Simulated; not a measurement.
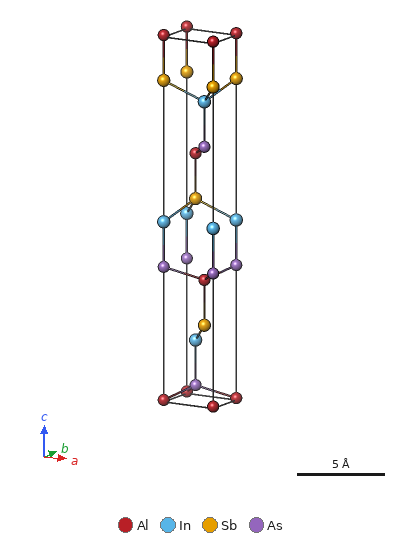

**Figure 1.** The structure as given in the input (ball-and-stick view of the cell 3 times as large as that of the calculation, set on its symmetry axes, seen slightly off an axis). An atom can appear more than once, as a periodic image.

# Run report: AlInSbAs, geometry relaxation (part 1 of 2)

- system: AlInSbAs (R3m, 4 atoms in the cell)
- method: DFT PBEsol, scalar-relativistic, plane waves, PAW

The run did not end well. It belongs to a series of runs on one base structure; here: elastic constants, atoms relaxed.

Log:
```
band count auto-derived: 31 (N_el = 46.0; filled up to band 23; 28 by the electrons, moments and atoms)
Engine: dft, x86_64-unknown-linux-gnu
Pseudopotentials: kind: paw
Pseudopotential: Al, paw, valence charge 3, recommended cutoff 420 eV (normal), Al.paw
Pseudopotential: In, paw, valence charge 13, recommended cutoff 420 eV (normal), In.paw
Pseudopotential: Sb, paw, valence charge 15, recommended cutoff 420 eV (normal), Sb.paw
Pseudopotential: As, paw, valence charge 15, recommended cutoff 420 eV (normal), As.paw
Functional definition: PBEsol
  exchange = pbesol_x
  correlation = pbesol_c
Crystal: 4 atoms, lattice volume = 113.874 Å³
Basis set: ecut = 420 eV, 2225 PW (Γ), exchange–correlation on 108×108×108 points (8 copies of the dense FFT grid, shifted against one another)
Bands: 31, of which v1, the nominal top of the filled ones, is band 23 counted from 1 (22 counted from 0)
Symmetry: 6 space group operations
Space group: R3m (ITA 160), of the structure as read, at distance tolerance 4.8e-5 Å
k-points: 189 of 1728 (time reversal used)
Non-local potential: Al, projectors of the file, l = 0: 2, l = 1: 2, l = 2: 1
Non-local potential: In, projectors of the file, l = 0: 2, l = 1: 2, l = 2: 2, l = 3: 2
Non-local potential: Sb, projectors of the file, l = 0: 2, l = 1: 2, l = 2: 2, l = 3: 2
Non-local potential: As, projectors of the file, l = 0: 2, l = 1: 2, l = 2: 3, l = 3: 1
PAW form: soft (Blöchl's): semilocal exchange-correlation on the pseudo side does not see the compensation charge
PAW frozen core: Al, regenerated for the run's functional, and the local potential with it (the file was generated under x = pbe(κ = 0.804, μ = 0.2195149727645171), c = pbe(β = 0.06672455060314922))
PAW frozen core: In, regenerated for the run's functional, and the local potential with it (the file was generated under x = pbe(κ = 0.804, μ = 0.2195149727645171), c = pbe(β = 0.06672455060314922))
PAW frozen core: Sb, regenerated for the run's functional, and the local potential with it (the file was generated under x = pbe(κ = 0.804, μ = 0.2195149727645171), c = pbe(β = 0.06672455060314922))
PAW frozen core: As, regenerated for the run's functional, and the local potential with it (the file was generated under x = pbe(κ = 0.804, μ = 0.2195149727645171), c = pbe(β = 0.06672455060314922))
PAW one-centre angular grid: Al, 110 points (default); XC on 64 Gauss nodes
PAW one-centre angular grid: In, 590 points (default); XC on 64 Gauss nodes
PAW one-centre angular grid: Sb, 590 points (default); XC on 64 Gauss nodes
PAW one-centre angular grid: As, 590 points (default); XC on 64 Gauss nodes
Initial density: superposition of atomic densities (neutral atoms: chi_scale 0, normalization atom), corrected by the library's trained network
Initial wavefunctions: pseudopotential atomic-orbital guess
Functional: x = pbesol(κ = 0.804, μ = 0.12345679012345678), c = pbesol(β = 0.046)
SCF iter   1: F=—  HF=-17271.630762 eV  |F-HF|=—  |Δ(HF+E_count)|=         —  Δρ=4.07e-3  dr2=6.48e-2  ethr=1.77e-3  ⟨swp⟩=7.1  Hψ=28215  notcnv=0
preconditioner: auto → Kerker (q_TF=auto, 2.346 Å⁻¹)  [metal: Δε(μ)=0.150 eV  Ē_g=12.618 eV  σ=0.150 eV  W_gap=0.24  n_scr=28 (ndim 8)  ℏωp=17.7 eV  f_vac=0.043  D(μ)=0.19/eV (n_scr^D=0)]
SCF iter   2: F=—  HF=-17271.619081 eV  |F-HF|=—  |Δ(HF+E_count)|=   1.17e-2  Δρ=2.61e-3  dr2=3.13e-2  ethr=1.41e-4  ⟨swp⟩=1.0  Hψ=7371  notcnv=0
SCF iter   3: F=—  HF=-17271.611838 eV  |F-HF|=—  |Δ(HF+E_count)|=   7.24e-3  Δρ=1.12e-3  dr2=5.67e-3  ethr=6.81e-5  ⟨swp⟩=2.8  Hψ=10329  notcnv=0
SCF iter   4: F=—  HF=-17271.610546 eV  |F-HF|=—  |Δ(HF+E_count)|=   1.29e-3  Δρ=6.61e-4  dr2=1.64e-3  ethr=1.23e-5  ⟨swp⟩=2.0  Hψ=8907  notcnv=0
SCF iter   5: F=—  HF=-17271.610299 eV  |F-HF|=—  |Δ(HF+E_count)|=   2.47e-4  Δρ=3.41e-4  dr2=1.65e-4  ethr=3.56e-6  ⟨swp⟩=2.1  Hψ=9242  notcnv=0
SCF iter   6: F=—  HF=-17271.610248 eV  |F-HF|=—  |Δ(HF+E_count)|=   5.09e-5  Δρ=1.31e-4  dr2=6.23e-5  ethr=3.58e-7  ⟨swp⟩=2.0  Hψ=10205  notcnv=0
SCF iter   7: F=—  HF=-17271.610240 eV  |F-HF|=—  |Δ(HF+E_count)|=   7.65e-6  Δρ=5.91e-5  dr2=1.54e-5  ethr=1.35e-7  ⟨swp⟩=2.4  Hψ=10040  notcnv=0
SCF iter   8: F=—  HF=-17271.610241 eV  |F-HF|=—  |Δ(HF+E_count)|=   9.22e-7  Δρ=2.55e-5  dr2=2.05e-6  ethr=3.34e-8  ⟨swp⟩=2.2  Hψ=7827  notcnv=0
SCF iter   9: F=—  HF=-17271.610194 eV  |F-HF|=—  |Δ(HF+E_count)|=   4.71e-5  Δρ=7.22e-6  dr2=1.33e-7  ethr=4.46e-9  ⟨swp⟩=2.0  Hψ=7410  notcnv=0  defer=2
SCF iter  10: F=—  HF=-17271.610194 eV  |F-HF|=—  |Δ(HF+E_count)|=   5.88e-8  Δρ=2.65e-6  dr2=1.27e-8  ethr=2.89e-10  ⟨swp⟩=2.0  Hψ=8561  notcnv=0  defer=2
SCF iter  11: F=—  HF=-17271.610194 eV  |F-HF|=—  |Δ(HF+E_count)|=   5.53e-9  Δρ=1.01e-6  dr2=1.97e-9  ethr=2.76e-11  ⟨swp⟩=2.0  Hψ=8398  notcnv=0  defer=2
SCF iter  12: F=—  HF=-17271.610194 eV  |F-HF|=—  |Δ(HF+E_count)|=  1.96e-10  Δρ=2.71e-7  dr2=3.50e-10  ethr=4.27e-12  ⟨swp⟩=2.0  Hψ=10205  notcnv=0  defer=2
SCF iter  13: F=—  HF=-17271.610194 eV  |F-HF|=—  |Δ(HF+E_count)|=  6.91e-11  Δρ=1.16e-7  dr2=9.01e-11  ethr=7.60e-13 (applied; sched 1.00e-12)  ⟨swp⟩=2.0  Hψ=10050  notcnv=0  defer=4
SCF iter  14: F=—  HF=-17271.610194 eV  |F-HF|=—  |Δ(HF+E_count)|=  7.28e-12  Δρ=5.76e-8  dr2=9.73e-12  ethr=1.96e-13 (applied; sched 1.00e-12)  ⟨swp⟩=2.1  Hψ=6886  notcnv=0  defer=6
SCF iter  15: F=—  HF=-17271.610194 eV  |F-HF|=—  |Δ(HF+E_count)|=  3.64e-12  Δρ=1.84e-8  dr2=6.26e-13  ethr=2.12e-14 (applied; sched 1.00e-12)  ⟨swp⟩=2.4  Hψ=10494  notcnv=0  defer=6
SCF iter  16: F=-17271.610194 eV  HF=-17271.610194 eV  |F-HF|=3.64e-12  |Δ(HF+E_count)|=  3.64e-12  Δρ=5.57e-9  dr2=5.25e-14  ethr=1.00e-12  ⟨swp⟩=3.2  Hψ=22700  notcnv=0
SCF 1 converged in 16 iterations: F = -17271.610194 eV  dr2 = 5.25e-14
  greatest PAW one-centre occupation: 0.999 electrons in one spin orbital (limit 2), on the As atom at site 3 (counted from 0), in its partial waves of l = 2
relax step   1: F+E_penalty+E_count = -17271.61019397 eV  Δ(F+E_penalty+E_count) = +0.000e0 eV  max|allowed force component| = 1.197e-4 eV/Å  Δτ_max = 0.0000 Å  (16 SCF iters, accepted)
Initial density: handed on by an earlier stage of this run
Initial wavefunctions: pseudopotential atomic-orbital guess (no wavefunctions were taken with the density)
iter 1 solved again at ethr=5.38e-7 eV; its pass at ethr=3.10e-3 eV (dr2=2.47e-4 eV) is discarded
SCF iter   1: F=—  HF=-17271.610240 eV  |F-HF|=—  |Δ(HF+E_count)|=         —  Δρ=5.99e-5  dr2=4.68e-6  ethr=5.38e-7  ⟨swp⟩=3.0  Hψ=41799  notcnv=0
preconditioner: auto → Kerker (q_TF=auto, 2.346 Å⁻¹)  [metal: Δε(μ)=0.041 eV  Ē_g=12.590 eV  σ=0.150 eV  W_gap=0.07  n_scr=28 (ndim 8)  ℏωp=17.7 eV  f_vac=0.032  D(μ)=0.27/eV (n_scr^D=0)]
SCF iter   2: F=—  HF=-17271.610239 eV  |F-HF|=—  |Δ(HF+E_count)|=   8.60e-7  Δρ=2.45e-5  dr2=1.21e-6  ethr=1.02e-8  ⟨swp⟩=2.2  Hψ=7703  notcnv=0
SCF iter   3: F=—  HF=-17271.610194 eV  |F-HF|=—  |Δ(HF+E_count)|=   4.47e-5  Δρ=3.73e-6  dr2=1.18e-7  ethr=2.64e-9  ⟨swp⟩=2.3  Hψ=8951  notcnv=0
SCF iter   4: F=—  HF=-17271.610194 eV  |F-HF|=—  |Δ(HF+E_count)|=   1.74e-8  Δρ=1.96e-6  dr2=2.96e-8  ethr=2.56e-10  ⟨swp⟩=2.2  Hψ=8019  notcnv=0
SCF iter   5: F=—  HF=-17271.610194 eV  |F-HF|=—  |Δ(HF+E_count)|=   6.13e-9  Δρ=9.80e-7  dr2=6.42e-9  ethr=6.43e-11  ⟨swp⟩=2.1  Hψ=9317  notcnv=0
SCF iter   6: F=—  HF=-17271.610194 eV  |F-HF|=—  |Δ(HF+E_count)|=   2.07e-9  Δρ=6.25e-7  dr2=1.38e-9  ethr=1.40e-11  ⟨swp⟩=2.0  Hψ=10131  notcnv=0
SCF iter   7: F=—  HF=-17271.610194 eV  |F-HF|=—  |Δ(HF+E_count)|=  1.31e-10  Δρ=2.62e-7  dr2=1.56e-10  ethr=3.01e-12  ⟨swp⟩=2.0  Hψ=10208  notcnv=0
SCF iter   8: F=—  HF=-17271.610194 eV  |F-HF|=—  |Δ(HF+E_count)|=  4.00e-11  Δρ=1.11e-7  dr2=2.60e-11  ethr=3.40e-13 (applied; sched 1.00e-12)  ⟨swp⟩=2.0  Hψ=8327  notcnv=0
SCF iter   9: F=—  HF=-17271.610194 eV  |F-HF|=—  |Δ(HF+E_count)|=  1.46e-11  Δρ=3.65e-8  dr2=2.65e-12  ethr=5.66e-14 (applied; sched 1.00e-12)  ⟨swp⟩=2.0  Hψ=8329  notcnv=0
SCF iter  10: F=—  HF=-17271.610194 eV  |F-HF|=—  |Δ(HF+E_count)|=    0.00e0  Δρ=1.49e-8  dr2=4.81e-13  ethr=5.77e-15 (applied; sched 1.00e-12)  ⟨swp⟩=2.4  Hψ=10019  notcnv=0
SCF iter  11: F=-17271.610194 eV  HF=-17271.610194 eV  |F-HF|=0.00e0  |Δ(HF+E_count)|=    0.00e0  Δρ=6.26e-9  dr2=7.61e-14  ethr=1.00e-12  ⟨swp⟩=4.6  Hψ=18039  notcnv=0
SCF 2 converged in 11 iterations: F = -17271.610194 eV  dr2 = 7.61e-14
relax step   2: F+E_penalty+E_count = -17271.61019397 eV  Δ(F+E_penalty+E_count) = +1.528e-10 eV  max|allowed force component| = 1.308e-4 eV/Å  Δτ_max = 0.0000 Å  (11 SCF iters, rejected (line search))
[... from here on the SCF iterations and repeated set-up lines of each step are left out, up to the last step ...]
SCF 3 converged in 8 iterations: F = -17271.610194 eV  dr2 = 7.21e-14
relax step   3: F+E_penalty+E_count = -17271.61019398 eV  Δ(F+E_penalty+E_count) = -8.367e-10 eV  max|allowed force component| = 5.338e-6 eV/Å  Δτ_max = 0.0000 Å  (8 SCF iters, accepted)
SCF 4 converged in 11 iterations: F = -17271.610194 eV  dr2 = 3.66e-14
SCF 5 converged in 15 iterations: F = -17271.609196 eV  dr2 = 2.30e-14
relax step   1: F+E_penalty+E_count = -17271.60919612 eV  Δ(F+E_penalty+E_count) = +0.000e0 eV  max|allowed force component| = 4.194e-2 eV/Å  Δτ_max = 0.0000 Å  (15 SCF iters, accepted)
SCF 6 converged in 12 iterations: F = -17271.609420 eV  dr2 = 6.28e-14
relax step   2: F+E_penalty+E_count = -17271.60942005 eV  Δ(F+E_penalty+E_count) = -2.239e-4 eV  max|allowed force component| = 6.607e-3 eV/Å  Δτ_max = 0.0042 Å  (12 SCF iters, accepted)
SCF 7 converged in 11 iterations: F = -17271.609424 eV  dr2 = 1.53e-14
relax step   3: F+E_penalty+E_count = -17271.60942365 eV  Δ(F+E_penalty+E_count) = -3.600e-6 eV  max|allowed force component| = 8.578e-4 eV/Å  Δτ_max = 0.0010 Å  (11 SCF iters, accepted)
SCF 8 converged in 9 iterations: F = -17271.609424 eV  dr2 = 4.62e-14
relax step   4: F+E_penalty+E_count = -17271.60942383 eV  Δ(F+E_penalty+E_count) = -1.752e-7 eV  max|allowed force component| = 1.414e-4 eV/Å  Δτ_max = 0.0003 Å  (9 SCF iters, accepted)
SCF 9 converged in 8 iterations: F = -17271.609424 eV  dr2 = 8.81e-14
relax step   5: F+E_penalty+E_count = -17271.60942383 eV  Δ(F+E_penalty+E_count) = -5.788e-9 eV  max|allowed force component| = 1.692e-5 eV/Å  Δτ_max = 0.0001 Å  (8 SCF iters, accepted)
SCF 10 converged in 10 iterations: F = -17271.609424 eV  dr2 = 2.02e-14
SCF 11 converged in 15 iterations: F = -17271.609223 eV  dr2 = 1.90e-14
relax step   1: F+E_penalty+E_count = -17271.60922339 eV  Δ(F+E_penalty+E_count) = +0.000e0 eV  max|allowed force component| = 4.011e-2 eV/Å  Δτ_max = 0.0000 Å  (15 SCF iters, accepted)
SCF 12 converged in 12 iterations: F = -17271.609435 eV  dr2 = 5.92e-14
relax step   2: F+E_penalty+E_count = -17271.60943506 eV  Δ(F+E_penalty+E_count) = -2.117e-4 eV  max|allowed force component| = 1.360e-3 eV/Å  Δτ_max = 0.0044 Å  (12 SCF iters, accepted)
SCF 13 converged in 10 iterations: F = -17271.609435 eV  dr2 = 6.13e-14
relax step   3: F+E_penalty+E_count = -17271.60943546 eV  Δ(F+E_penalty+E_count) = -3.915e-7 eV  max|allowed force component| = 1.877e-4 eV/Å  Δτ_max = 0.0003 Å  (10 SCF iters, accepted)
SCF 14 converged in 9 iterations: F = -17271.609435 eV  dr2 = 2.64e-14
relax step   4: F+E_penalty+E_count = -17271.60943546 eV  Δ(F+E_penalty+E_count) = -6.585e-9 eV  max|allowed force component| = 8.378e-6 eV/Å  Δτ_max = 0.0000 Å  (9 SCF iters, accepted)
SCF 15 converged in 10 iterations: F = -17271.609435 eV  dr2 = 1.39e-15
SCF 16 converged in 16 iterations: F = -17271.609006 eV  dr2 = 8.11e-14
relax step   1: F+E_penalty+E_count = -17271.60900609 eV  Δ(F+E_penalty+E_count) = +0.000e0 eV  max|allowed force component| = 5.358e-2 eV/Å  Δτ_max = 0.0000 Å  (16 SCF iters, accepted)
SCF 17 converged in 14 iterations: F = -17271.609278 eV  dr2 = 1.77e-14
relax step   2: F+E_penalty+E_count = -17271.60927823 eV  Δ(F+E_penalty+E_count) = -2.721e-4 eV  max|allowed force component| = 1.502e-2 eV/Å  Δτ_max = 0.0055 Å  (14 SCF iters, accepted)
SCF 18 converged in 12 iterations: F = -17271.609293 eV  dr2 = 6.28e-14
relax step   3: F+E_penalty+E_count = -17271.60929308 eV  Δ(F+E_penalty+E_count) = -1.485e-5 eV  max|allowed force component| = 9.633e-4 eV/Å  Δτ_max = 0.0016 Å  (12 SCF iters, accepted)
SCF 19 converged in 9 iterations: F = -17271.609293 eV  dr2 = 2.44e-14
relax step   4: F+E_penalty+E_count = -17271.60929316 eV  Δ(F+E_penalty+E_count) = -8.274e-8 eV  max|allowed force component| = 9.079e-5 eV/Å  Δτ_max = 0.0001 Å  (9 SCF iters, accepted)
SCF 20 converged in 8 iterations: F = -17271.609293 eV  dr2 = 7.87e-14
relax step   5: F+E_penalty+E_count = -17271.60929316 eV  Δ(F+E_penalty+E_count) = -7.349e-10 eV  max|allowed force component| = 8.186e-6 eV/Å  Δτ_max = 0.0000 Å  (8 SCF iters, accepted)
SCF 21 converged in 10 iterations: F = -17271.609293 eV  dr2 = 2.48e-16
SCF 22 converged in 16 iterations: F = -17271.609045 eV  dr2 = 3.45e-14
relax step   1: F+E_penalty+E_count = -17271.60904468 eV  Δ(F+E_penalty+E_count) = +0.000e0 eV  max|allowed force component| = 4.943e-2 eV/Å  Δτ_max = 0.0000 Å  (16 SCF iters, accepted)
SCF 23 converged in 13 iterations: F = -17271.609301 eV  dr2 = 5.07e-14
relax step   2: F+E_penalty+E_count = -17271.60930118 eV  Δ(F+E_penalty+E_count) = -2.565e-4 eV  max|allowed force component| = 1.334e-3 eV/Å  Δτ_max = 0.0042 Å  (13 SCF iters, accepted)
SCF 24 converged in 9 iterations: F = -17271.609301 eV  dr2 = 7.68e-14
relax step   3: F+E_penalty+E_count = -17271.60930131 eV  Δ(F+E_penalty+E_count) = -1.285e-7 eV  max|allowed force component| = 3.657e-5 eV/Å  Δτ_max = 0.0001 Å  (9 SCF iters, accepted)
SCF 25 converged in 10 iterations: F = -17271.609301 eV  dr2 = 2.34e-16
SCF 26 converged in 13 iterations: F = -17271.609915 eV  dr2 = 2.70e-14
relax step   1: F+E_penalty+E_count = -17271.60991549 eV  Δ(F+E_penalty+E_count) = +0.000e0 eV  max|allowed force component| = 3.271e-2 eV/Å  Δτ_max = 0.0000 Å  (13 SCF iters, accepted)
iter 1 solved again at ethr=1.49e-8 eV; its pass at ethr=3.10e-3 eV (dr2=6.85e-6 eV) is discarded
SCF iter   1: F=—  HF=-17271.610035 eV  |F-HF|=—  |Δ(HF+E_count)|=         —  Δρ=1.08e-4  dr2=7.60e-6  ethr=1.49e-8  ⟨swp⟩=2.4  Hψ=66533  notcnv=0
SCF iter   2: F=—  HF=-17271.610035 eV  |F-HF|=—  |Δ(HF+E_count)|=   1.36e-7  Δρ=5.78e-5  dr2=2.57e-6  ethr=1.49e-8  ⟨swp⟩=2.0  Hψ=17100  notcnv=0
SCF iter   3: F=—  HF=-17271.609991 eV  |F-HF|=—  |Δ(HF+E_count)|=   4.38e-5  Δρ=1.00e-5  dr2=1.79e-7  ethr=5.60e-9  ⟨swp⟩=2.0  Hψ=17129  notcnv=0
SCF iter   4: F=—  HF=-17271.609991 eV  |F-HF|=—  |Δ(HF+E_count)|=   5.46e-9  Δρ=2.66e-6  dr2=1.33e-8  ethr=3.89e-10  ⟨swp⟩=2.0  Hψ=17566  notcnv=0
SCF iter   5: F=—  HF=-17271.609991 eV  |F-HF|=—  |Δ(HF+E_count)|=   3.45e-9  Δρ=8.13e-7  dr2=1.15e-9  ethr=2.90e-11  ⟨swp⟩=2.1  Hψ=20932  notcnv=0
SCF iter   6: F=—  HF=-17271.609991 eV  |F-HF|=—  |Δ(HF+E_count)|=  4.98e-10  Δρ=2.57e-7  dr2=8.60e-11  ethr=2.49e-12  ⟨swp⟩=2.0  Hψ=23331  notcnv=0
SCF iter   7: F=—  HF=-17271.609991 eV  |F-HF|=—  |Δ(HF+E_count)|=    0.00e0  Δρ=9.02e-8  dr2=1.55e-11  ethr=1.87e-13 (applied; sched 1.00e-12)  ⟨swp⟩=2.0  Hψ=25690  notcnv=0  defer=6
SCF iter   8: F=—  HF=-17271.609991 eV  |F-HF|=—  |Δ(HF+E_count)|=  3.64e-12  Δρ=4.44e-8  dr2=3.48e-12  ethr=3.36e-14 (applied; sched 1.00e-12)  ⟨swp⟩=2.0  Hψ=25685  notcnv=0  defer=7
SCF iter   9: F=—  HF=-17271.609991 eV  |F-HF|=—  |Δ(HF+E_count)|=  3.64e-12  Δρ=1.94e-8  dr2=8.27e-13  ethr=7.57e-15 (applied; sched 1.00e-12)  ⟨swp⟩=2.0  Hψ=25527  notcnv=0  defer=7
SCF iter  10: F=—  HF=-17271.609991 eV  |F-HF|=—  |Δ(HF+E_count)|=  3.64e-12  Δρ=6.42e-9  dr2=1.16e-13  ethr=1.80e-15 (applied; sched 1.00e-12)  ⟨swp⟩=2.0  Hψ=17499  notcnv=0  defer=7
SCF iter  11: F=-17271.609991 eV  HF=-17271.609991 eV  |F-HF|=0.00e0  |Δ(HF+E_count)|=    0.00e0  Δρ=1.93e-9  dr2=1.77e-14  ethr=1.00e-12  ⟨swp⟩=4.0  Hψ=41230  notcnv=0
SCF 27 converged in 11 iterations: F = -17271.609991 eV  dr2 = 1.77e-14
relax step   2: F+E_penalty+E_count = -17271.60999128 eV  Δ(F+E_penalty+E_count) = -7.578e-5 eV  max|allowed force component| = 1.252e-3 eV/Å  Δτ_max = 0.0030 Å  (11 SCF iters, accepted)
SCF iter   1: F=—  HF=-17271.609991 eV  |F-HF|=—  |Δ(HF+E_count)|=         —  Δρ=1.71e-5  dr2=1.95e-7  ethr=3.83e-9  ⟨swp⟩=8.0  Hψ=65359  notcnv=0
SCF iter   2: F=—  HF=-17271.609992 eV  |F-HF|=—  |Δ(HF+E_count)|=   9.11e-7  Δρ=1.01e-5  dr2=7.54e-8  ethr=4.25e-10  ⟨swp⟩=1.9  Hψ=20031  notcnv=0
SCF iter   3: F=—  HF=-17271.609991 eV  |F-HF|=—  |Δ(HF+E_count)|=   1.30e-8  Δρ=1.04e-6  dr2=1.62e-9  ethr=1.64e-10  ⟨swp⟩=2.1  Hψ=24927  notcnv=0
SCF iter   4: F=—  HF=-17271.609991 eV  |F-HF|=—  |Δ(HF+E_count)|=  9.82e-11  Δρ=2.78e-7  dr2=1.42e-10  ethr=3.51e-12  ⟨swp⟩=2.0  Hψ=17510  notcnv=0
```

The PBEsol elastic-constant run behind this (4 atoms in its input) was stopped at its time limit after 25 min of wall time on 2 threads of Intel Xeon Platinum 8259CL (Skylake/Cascade Lake), with a peak memory of 1.8 GiB. Command: `dft run input.yaml --threads 2 --pin off --max-ram 6144MiB --backend cpu --events-out ev --progress --plain --runs-dir out`. The host was shared with other jobs. The program was a development build.
